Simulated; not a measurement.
# Sn2Os (built on the sites of a database entry of FeSi2): phonon inputs changed

Wanted: the effect of changed and faulty phonon settings on Sn2Os (built on the sites of a database entry of FeSi2).

Program: an electronic-structure code. Level of theory: DFT PBEsol, scalar-relativistic, plane waves, PAW. Results are calculated unless marked as measured.

The structure was built from a prototype and need not be the compound's stable phase.

## 1. Set-up

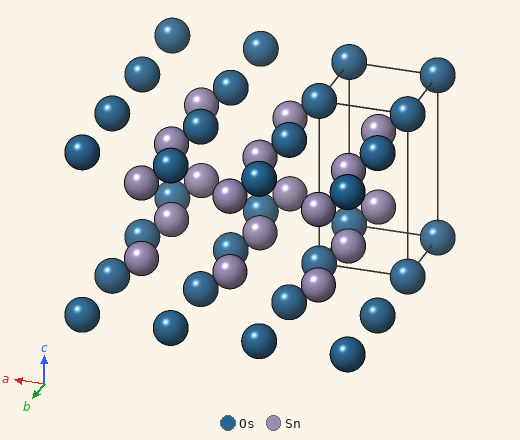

The starting structure, seen from a free direction (osmium blue, tin purple). 3×3×1 cells are drawn. Some periodic images of atoms are drawn too.

Coordinates:

```cif
data_structure
_symmetry_space_group_name_H-M 'P 1'
_symmetry_Int_Tables_number 1
_cell_length_a 3.1727
_cell_length_b 3.1727
_cell_length_c 6.1425
_cell_angle_alpha 90.000
_cell_angle_beta 90.000
_cell_angle_gamma 90.000
_cell_volume 61.83
loop_
_atom_site_label
_atom_site_type_symbol
_atom_site_fract_x
_atom_site_fract_y
_atom_site_fract_z
_atom_site_occupancy
Os1 Os 0.00000 0.00000 0.00000 1
Sn2 Sn 0.50000 0.50000 0.26749 1
Sn3 Sn 0.50000 0.50000 0.73251 1
```

## 2. Modes at Γ

The cell comes from relaxations at this level that are not shown. The zone centre comes first: it holds the modes that light can see, as far as symmetry allows. No field response is asked, since the mesh shows no gap.

input.yaml reads:

```yaml
crystal:
  lattice:
    - [3.1727012468, 0.0, 0.0]
    - [0.0, 3.1727012468, 0.0]
    - [0.0, 0.0, 6.1424740199]
  atoms:
    - { symbol: Os, position: [0.0, 0.0, 0.0] }
    - { symbol: Sn, position: [0.5, 0.5, 0.2674884508] }
    - { symbol: Sn, position: [0.5, 0.5, 0.7325115492] }
kpoints:
  mp_grid: { grid: [16, 16, 8] }
hamiltonian:
  xc: pbesol
scf:
  occupations: { method: methfessel_paxton, width: 0.2 }
output:
  eigenvalues: true
phonons:
  method: dfpt
```

Launch:

```bash
dft run input.yaml --threads 8 --pin off --max-ram 14336MiB --backend cpu --events-out ev --progress --plain --runs-dir out
```

Numbers of over 12 decimals in the logs are rounded to 6 here.

Log:

```text
zone centre: on kpoints.mp_grid the ground state, and the responses unless they are solved on pairs of k-points, stand on 405 of the mesh's 2048 k-points, reduced under 4 symmetry operations, with k and −k counted as one. Each operation leaves every solved displacement unchanged or reverses it
Engine: dft, x86_64-unknown-linux-gnu
Pseudopotentials: kind: paw
Pseudopotential: Os, paw, valence charge 16, recommended cutoff 420 eV (normal), Os.paw
Pseudopotential: Sn, paw, valence charge 14, recommended cutoff 420 eV (normal), Sn.paw
Functional definition: PBEsol
  exchange = pbesol_x
  correlation = pbesol_c
Crystal: 3 atoms, lattice volume = 61.830 Å³
Basis set: ecut = 420 eV, 1221 PW (Γ), exchange–correlation on 48×48×90 points (8 copies of the dense FFT grid, shifted against one another)
Bands: 27, of which v1, the nominal top of the filled ones, is band 22 counted from 1 (21 counted from 0)
Symmetry: 16 space group operations
k-points: 405 of 2048 (irreducible under 4 space group operations, time reversal used)
Non-local potential: Os, projectors of the file, l = 0: 3, l = 1: 2, l = 2: 2, l = 3: 1
Non-local potential: Sn, projectors of the file, l = 0: 2, l = 1: 2, l = 2: 2, l = 3: 2
PAW form: soft (Blöchl's): semilocal exchange-correlation on the pseudo side does not see the compensation charge
PAW frozen core: Os, regenerated for the run's functional, and the local potential with it (the file was generated under x = pbe(κ = 0.804, μ = 0.219515), c = pbe(β = 0.066725))
PAW frozen core: Sn, regenerated for the run's functional, and the local potential with it (the file was generated under x = pbe(κ = 0.804, μ = 0.219515), c = pbe(β = 0.066725))
PAW one-centre angular grid: Os, 590 points (default); XC on 64 Gauss nodes
PAW one-centre angular grid: Sn, 590 points (default); XC on 64 Gauss nodes
Initial density: superposition of atomic densities (neutral atoms: chi_scale 0, normalization atom), corrected by the library's trained network
Initial wavefunctions: pseudopotential atomic-orbital guess
Functional: x = pbesol(κ = 0.804, μ = 0.123457), c = pbesol(β = 0.046)
SCF iter   1: F=—  HF=-23149.985405 eV  |F-HF|=—  |Δ(HF+E_count)|=         —  Δρ=5.79e-3  dr2=2.01e-2  ethr=1.77e-3  ⟨swp⟩=5.5  Hψ=45808  notcnv=0
preconditioner: auto → LDOS  [metal: Δε(μ)=0.027 eV  Ē_g=17.072 eV  σ=0.200 eV  W_gap=0.11  n_scr=16 (ndim 8)  ℏωp=28.3 eV  f_vac=0.011  D(μ)=0.78/eV (n_scr^D=2)  β→1.0]
SCF iter   2: F=—  HF=-23149.982885 eV  |F-HF|=—  |Δ(HF+E_count)|=   2.52e-3  S|Δr|=    0.00e0  Δρ=1.96e-3  dr2=3.62e-3  ethr=4.56e-5  ⟨swp⟩=2.1  Hψ=20804  notcnv=0
preconditioner: auto → Kerker (q_TF=auto, 2.578 Å⁻¹)  [metal: Δε(μ)=0.012 eV  Ē_g=17.110 eV  σ=0.200 eV  W_gap=0.05  n_scr=16 (ndim 8)  ℏωp=28.3 eV  f_vac=0.007  D(μ)=0.90/eV (n_scr^D=2)  β→0.5]
SCF iter   3: F=—  HF=-23149.981825 eV  |F-HF|=—  |Δ(HF+E_count)|=   1.06e-3  S|Δr|=    0.00e0  Δρ=6.45e-4  dr2=1.55e-4  ethr=8.22e-6  ⟨swp⟩=2.0  Hψ=18122  notcnv=0
SCF iter   4: F=—  HF=-23149.981822 eV  |F-HF|=—  |Δ(HF+E_count)|=   3.60e-6  S|Δr|=    0.00e0  Δρ=1.14e-4  dr2=8.53e-6  ethr=3.52e-7  ⟨swp⟩=1.5  Hψ=11264  notcnv=0
SCF iter   5: F=—  HF=-23149.981824 eV  |F-HF|=—  |Δ(HF+E_count)|=   2.75e-6  S|Δr|=    0.00e0  Δρ=3.54e-5  dr2=1.31e-6  ethr=1.94e-8  ⟨swp⟩=2.0  Hψ=13907  notcnv=0
SCF iter   6: F=—  HF=-23149.981826 eV  |F-HF|=—  |Δ(HF+E_count)|=   2.02e-6  S|Δr|=    0.00e0  Δρ=1.24e-5  dr2=1.24e-7  ethr=2.98e-9  ⟨swp⟩=3.0  Hψ=18740  notcnv=0
SCF iter   7: F=—  HF=-23149.981827 eV  |F-HF|=—  |Δ(HF+E_count)|=   2.64e-8  S|Δr|=    0.00e0  Δρ=3.29e-6  dr2=1.38e-8  ethr=2.82e-10  ⟨swp⟩=2.5  Hψ=16628  notcnv=0
SCF iter   8: F=—  HF=-23149.981827 eV  |F-HF|=—  |Δ(HF+E_count)|=  6.95e-10  S|Δr|=    0.00e0  Δρ=8.17e-7  dr2=1.48e-9  ethr=3.15e-11  ⟨swp⟩=2.1  Hψ=12792  notcnv=0
SCF iter   9: F=—  HF=-23149.981827 eV  |F-HF|=—  |Δ(HF+E_count)|=  2.69e-10  S|Δr|=    0.00e0  Δρ=1.67e-7  dr2=5.10e-11  ethr=3.36e-12  ⟨swp⟩=2.1  Hψ=12920  notcnv=0
SCF iter  10: F=-23149.981827 eV  HF=-23149.981827 eV  |F-HF|=3.64e-12  |Δ(HF+E_count)|=  1.09e-11  S|Δr|=    0.00e0  Δρ=5.56e-8  dr2=3.95e-12  ethr=1.00e-12  ⟨swp⟩=6.7  Hψ=48984  notcnv=0
SCF 1 converged in 10 iterations: F = -23149.981827 eV  dr2 = 3.95e-12
  greatest PAW one-centre occupation: 1.000 electrons in one spin orbital (limit 2), on the Os atom at site 0 (counted from 0), in its partial waves of l = 0
DFPT response loops at Γ: preconditioner auto → Kerker (q_TF=auto, 2.578 Å⁻¹) (partly filled bands, converged f_vac=0.006); β = 1.00, the filter's whole step (`scf.mixing.beta` (0.50) is not read by the response loops under this deck's `scf.mixing.preconditioner`; to damp them name `kerker` or `kerker_dos`, under which they read `scf.mixing.beta`, and type it under 1.00, their step now; both keys bind the ground state too); Broyden in place of MSR1
SCF converged after 10 iterations
Stability not checked: this state was not tested for a lower state beside it, because cold or Methfessel-Paxton smearing, or corrected tetrahedra, fill the levels in a way that the test cannot read (fill_not_monotonic; see scf.lower_state_search)
Free energy (F): -23149.981827 eV
Harris-Foulkes:  -23149.981827 eV  (|F-HF|=3.64e-12)
Internal energy: -23149.985735 eV  (E = F + TS)
E sigma→0 (E₀):  -23149.982804 eV
Entropy (-TS):   0.003908 eV (1.303 meV/atom)
Fermi energy:    15.774528 eV
--- Per-component energies (eV) ---
  E_band       = -258.642149
  E_kinetic    = 945.161546
  E_local      = -3050.589665  (includes V_loc(G=0)·N_el)
  E_nonlocal   = -58.761961
  E_hartree    = 1657.544237
  E_xc         = -1024.444669
  E_vxc        = -479.005288  (∫ρ·V_xc dr)
  E_paw        = -17015.875893  (= ΣΔE_a)
  E_vpaw       = -930.535234  (= ΣTr[D̂ρ^β])
  E_aug_tail   = -0.000067  (compensation charges beyond the density's cutoff)
  E_ewald      = -4603.836874
  E_core_change = 0.817613  (= ΣΔE_core)
  E_smearing   = 0.003908  (= −TS)
  E_closure    = 0.000000  (closes the sum)
  Σ components = -23149.981827   (vs F -23149.981827, Δ=0.00e0)
--- Band table (eV; the first three rows and the last of 405) ---
  k-point 0: bands = [... 18 lower, 13.8347, 13.8347, 14.0305, 15.0253, 18.8362, 18.8362, 19.9404, 23.8907, ... 1 higher]
  k-point 1: bands = [... 18 lower, 13.8229, 13.8229, 14.0141, 15.0253, 18.9420, 18.9420, 19.4510, 23.6333, ... 1 higher]
  k-point 2: bands = [... 18 lower, 13.7951, 13.7951, 13.9541, 15.0255, 18.4470, 19.2367, 19.2367, 22.8475, ... 1 higher]
  k-point 404: bands = [... 18 lower, 13.0318, 13.0318, 13.7834, 16.3028, 16.8871, 16.8871, 16.9036, 17.9062, ... 1 higher]
--- Phonons (Γ-DFPT): 4 representative perturbations + reference, on 405 of 2048 k-points (Σ response iterations 12) ---
  k mesh reduced under 4 symmetry operations, with k and −k counted as one. Each operation leaves every solved displacement unchanged or reverses it
  ASR residual: 4.318e-5 → 0.000e0 eV/Å²; symmetrization residual: 3.154e-5 eV/Å²
  ASR residual per site (eV/Å²): 2.14e-5 4.32e-5 4.32e-5
  Γ frequencies (cm⁻¹): 0.00 0.00 0.00 87.59 87.59 115.35 115.35 156.04 220.85
  non-analytic LO–TO correction: not included (Born effective charges unavailable; polar crystals: no LO–TO splitting at Γ)
```

Wall time 33 s (8 threads of Intel Xeon Platinum 8488C (Sapphire Rapids), shared host); peak memory 2.4 GiB.

This step gave:

| Quantity | Value |
| --- | --- |
| volume per atom | 20.61 Å³ |
| gap on the k-mesh | 0 eV |
| sum-rule residual before enforcement | 4.32e-5 eV/Å² |
| point group | 4/mmm |
| highest optical mode at the zone centre (no LO-TO term) | 220.8 cm⁻¹ |
| lowest optical zone-centre mode | 87.59 cm⁻¹ |

Patterns of degenerate modes are one choice out of their space. Modes at Γ, with each element's share of the kinetic energy:

```tsv
mode	frequency (cm⁻¹)	symmetry	Os %	Sn %
1	0.0	acoustic	44	56
2	0.0	acoustic	44	56
3	0.0	acoustic	44	56
4	87.6	Eg	0	100
5	87.6	Eg	0	100
6	115.3	Eu	56	44
7	115.3	Eu	56	44
8	156.0	A2u	56	44
9	220.8	A1g	0	100
```

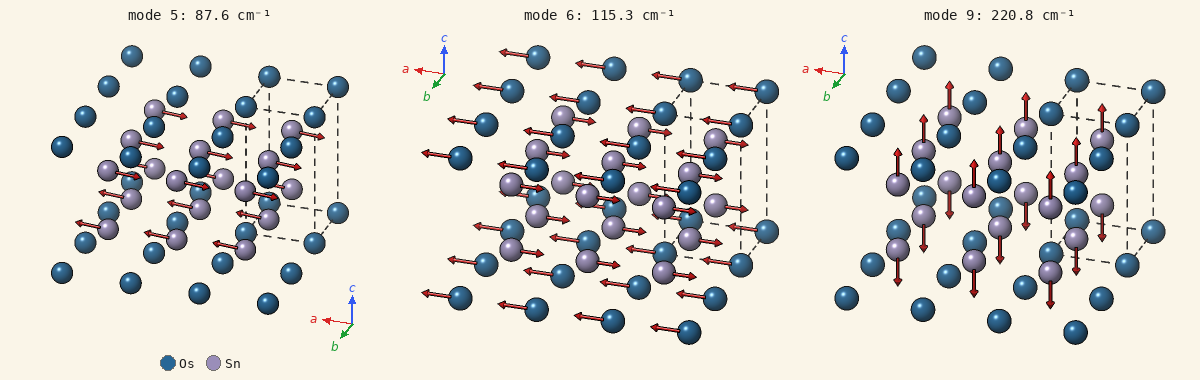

Displacement patterns of modes 5, 6 and 9 at Γ; arrows are exaggerated. 3×3×1 cells are drawn. Some periodic images of atoms are drawn too.

Before it was imposed, the acoustic sum rule was missed by 4.3e-5 eV/Å². Small misses are needed for a sound result but don't prove that mesh and cutoff are converged. The lowest optical mode is real, 87.6 cm⁻¹.

## 3. Response at finite wavevector

Stability and thermal properties need the whole zone. Linear response on a 4×4×2 q mesh gives force constants as far as a supercell of that size would.

input.yaml, as its differences from that of step 2:

```diff
@@ -19 +19,9 @@
   method: dfpt
+  qmesh: [4, 4, 2]
+  temperatures: { t_max: 1000, t_step: 50 }
+  qpath:
+    path:
+      - [[0.0, 0.0, 0.0], [0.0, 0.5, 0.0], [0.5, 0.5, 0.0], [0.0, 0.0, 0.0], [0.0, 0.0, 0.5], [0.0, 0.5, 0.5], [0.5, 0.5, 0.5], [0.0, 0.0, 0.5]]
+      - [[0.0, 0.5, 0.0], [0.0, 0.5, 0.5]]
+      - [[0.5, 0.5, 0.0], [0.5, 0.5, 0.5]]
+    npoints: 10
```

Log:

```text
Warning: phonons: the dynamical matrix that this run interpolates holds no multipole term above the dipole-dipole one, and a site of this crystal is no centre of inversion, so its interpolated transverse optical and acoustic branches and sound speeds can stay off near Gamma, and the density of states and the thermodynamics with them. What a run solves at a wave vector of phonons.qpoints, Gamma apart, where the deck admits one, is free of this, and under fd what a larger phonons.supercell samples
[...]
Crystal: 3 atoms, lattice volume = 61.830 Å³
Basis set: ecut = 420 eV, 1221 PW (Γ), exchange–correlation on 48×48×90 points (8 copies of the dense FFT grid, shifted against one another)
Bands: 27, of which v1, the nominal top of the filled ones, is band 22 counted from 1 (21 counted from 0)
Symmetry: 16 space group operations
k-points: 225 of 2048
[...]
SCF iter   1: F=—  HF=-23149.985410 eV  |F-HF|=—  |Δ(HF+E_count)|=         —  Δρ=5.79e-3  dr2=2.01e-2  ethr=1.77e-3  ⟨swp⟩=5.4  Hψ=25367  notcnv=0
[...]
SCF iter  10: F=-23149.981827 eV  HF=-23149.981827 eV  |F-HF|=3.64e-12  |Δ(HF+E_count)|=  1.09e-11  S|Δr|=    0.00e0  Δρ=4.80e-8  dr2=2.75e-12  ethr=1.00e-12  ⟨swp⟩=6.8  Hψ=27124  notcnv=0
SCF 1 converged in 10 iterations: F = -23149.981827 eV  dr2 = 2.75e-12
[...]
iter 1 solved again at ethr=8.48e-9 eV; its pass at ethr=3.10e-3 eV (dr2=3.73e-6 eV) is discarded
SCF iter   1: F=—  HF=-23149.981826 eV  |F-HF|=—  |Δ(HF+E_count)|=         —  Δρ=1.17e-7  dr2=1.07e-11  ethr=8.48e-9  ⟨swp⟩=4.0  Hψ=45040  notcnv=0
eigensolver tolerance schedule: the retry pair's looser diagonalisation over-reported the residual by 349157.48 of it (diagonalisation noise at 21.17 of the residual, at the tolerance the schedule requests for it); recorded, not acted on — ethr = c·dr2/N_el stays at c = 1.0e-1
[...]
SCF iter   2: F=-23149.981827 eV  HF=-23149.981827 eV  |F-HF|=0.00e0  |Δ(HF+E_count)|=   9.38e-8  S|Δr|=    0.00e0  Δρ=8.29e-8  dr2=4.98e-12  ethr=1.00e-12  ⟨swp⟩=3.8  Hψ=28374  notcnv=0
SCF 2 converged in 2 iterations: F = -23149.981827 eV  dr2 = 4.98e-12
phonons: the bands overlap, so this run is a metal and interpolates without the dipole-dipole term. If the crystal is really an insulator or semiconductor, its LO-TO splitting is missing
NSCF: frozen V_eff on 225 k-points
[...]
DFPT response loops at q = (0, 0, 0) (fractional): preconditioner auto → Kerker (q_TF=auto, 2.578 Å⁻¹) (partly filled bands, converged f_vac=0.006); β = 1.00, the filter's whole step (`scf.mixing.beta` (0.50) is not read by the response loops under this deck's `scf.mixing.preconditioner`; to damp them name `kerker` or `kerker_dos`, under which they read `scf.mixing.beta`, and type it under 1.00, their step now; both keys bind the ground state too); Broyden in place of MSR1
[...]
SCF converged after 10 iterations
[...]
Free energy (F): -23149.981827 eV
[...]
Internal energy: -23149.985735 eV  (E = F + TS)
E sigma→0 (E₀):  -23149.982804 eV
Entropy (-TS):   0.003908 eV (1.303 meV/atom)
Fermi energy:    15.774528 eV
[...]
--- Band table (eV; the first three rows and the last of 225) ---
  k-point 0: bands = [... 18 lower, 13.8347, 13.8347, 14.0305, 15.0253, 18.8362, 18.8362, 19.9404, 23.8907, ... 1 higher]
  k-point 1: bands = [... 18 lower, 13.8229, 13.8229, 14.0141, 15.0253, 18.9420, 18.9420, 19.4510, 23.6333, ... 1 higher]
  k-point 2: bands = [... 18 lower, 13.7951, 13.7951, 13.9541, 15.0255, 18.4470, 19.2367, 19.2367, 22.8475, ... 1 higher]
  k-point 224: bands = [... 18 lower, 13.0318, 13.0318, 13.7834, 16.3028, 16.8871, 16.8871, 16.9036, 17.9062, ... 1 higher]
--- Phonons (Γ-DFPT): 4 representative perturbations + reference (Σ response iterations 12) ---
  ASR residual: 4.185e-5 → 0.000e0 eV/Å²; symmetrization residual: 3.173e-5 eV/Å²
  ASR residual per site (eV/Å²): 1.61e-5 4.18e-5 4.18e-5
  Γ frequencies (cm⁻¹): 0.00 0.00 0.00 87.59 87.59 115.35 115.35 156.04 220.85
--- Phonons (arbitrary-q DFPT): 12 irreducible q on the 4×4×2 mesh ---
  q = [0.0000, 0.0000, 0.0000] (star 1, of the zone-centre solve; hermiticity 4.88e-6, symmetrization 3.31e-12): -0.00 0.00 0.00 87.59 87.59 115.35 115.35 156.04 220.85
  q = [0.0000, 0.0000, -0.5000] (star 1, 4 solved perturbations in 1260 linear systems a pass and spin channel, the states on 405 of 2048 k-point pairs; hermiticity 3.50e-6, symmetrization 1.55e-12): 23.14 23.14 76.89 90.43 90.43 118.21 118.21 168.53 201.84
  q = [0.0000, 0.2500, 0.0000] (star 4, 6 solved perturbations on 720 of 2048 k-point pairs; hermiticity 3.35e-6, symmetrization 2.14e-13): 46.76 52.33 80.82 91.11 113.10 126.42 144.32 160.50 215.25
[...]
sum rule: each row above includes the acoustic sum rule's correction from the zone centre's row sums; it moved no ω² by more than (0.31 cm⁻¹)²
  mesh force constants: q→R imaginary residual 4.51e-18; ASR residual 4.185e-5 → 0.000e0 eV/Å²; symmetrization residual 1.776e-15 eV/Å²
  interpolated dispersion: 93 rows × 9 modes
  density of states and harmonic sums: on the 20×20×10 q-mesh, interpolated from the force constants of a 4×4×2 supercell (no non-analytic term)
  largest difference from the sums on the solved wave vectors: F 2.36e-2 eV, S 3.16e-5 and C_V 8.01e-6 eV/K
  zero-point energy: 0.069850 eV/cell   skipped modes (ω ≤ 0): 3   left out of the sums: 8.33e-5 of the cell's modes: C_V's classical limit lies that fraction below 3 k_B per atom; for a crystal, a wire or a layer, F and S can be off by more, and a phonons.interpolated_qmesh denser along its periods is the remedy for the sampling
```

It took 8.8 min on 8 threads; peak memory 5.2 GiB.

This step gave:

- sum-rule residual before enforcement: 4.18e-5 eV/Å²
- lowest frequency on the path: 0 cm⁻¹
- highest frequency on the path or at a solved wavevector: 220.9 cm⁻¹
- mean frequency: 125.2 cm⁻¹
- Debye temperature (second moment): 247 K
- logarithmic mean frequency: 115.9 cm⁻¹
- lowest mode on the q mesh (acoustic modes at Γ apart): 23.14 cm⁻¹
- zero-point energy per atom: 23.28 meV
- heat capacity at 300 K: 24.12 J/(mol atoms K)
- vibrational entropy at 300 K: 40.01 J/(mol atoms K)

Frequencies (cm⁻¹) solved at each irreducible wavevector; negative means imaginary. Frequencies by wavevector, by row:

```tsv
q in reciprocal lattice units	star	mode 1	mode 2	mode 3	mode 4	mode 5	mode 6	mode 7	mode 8	mode 9
0 0 0	1	0	0	0	87.6	87.6	115.3	115.3	156	220.8
0 0 -0.5	1	23.1	23.1	76.9	90.4	90.4	118.2	118.2	168.5	201.8
0 0.25 0	4	46.8	52.3	80.8	91.1	113.1	126.4	144.3	160.5	215.2
0 0.25 -0.5	4	52.4	68.3	80.5	82.5	112.3	141.4	154.1	164.6	194.4
0 -0.5 0	2	72.6	73.8	90.6	91.1	111.7	113.8	168	187.5	217.7
0 -0.5 -0.5	2	73.9	74.2	88.3	88.4	99.6	168	174.3	182.6	188.5
0.25 0.25 0	4	59.2	85	111.5	113.6	125.4	139.8	144.3	149.4	210.5
0.25 0.25 -0.5	4	59.5	78.1	101.4	128.4	134.4	145.7	149	159.5	188.6
0.25 -0.5 0	4	71.9	101.8	104.3	121.4	122.4	150.8	158.1	172.9	212.3
0.25 -0.5 -0.5	4	62.8	95.2	118.5	121.7	128.5	163.2	168.2	173.6	185.4
-0.5 -0.5 0	1	81.5	103.3	117.9	117.9	146.4	146.4	177.6	177.6	207
-0.5 -0.5 -0.5	1	55.4	115.5	115.5	141.3	152.9	152.9	174.7	174.7	185.8
```

Symmetry leaves 12 wavevectors to solve. The lowest mode among them, the acoustic zeros apart, lies at q = (0, 0, -0.5) and is real, 23.1 cm⁻¹.

(Continued in part 2 of 2.)

[Logs are printed without paths, hosts, clocks, repeated set-up lines and the standing remarks that a program may print on its own settings, such as how far it seeks lower states.]

[Hosts, paths, dates, database ids (printed as entryN), source tags and the programs' standing remarks are cut or masked in the printed files.]
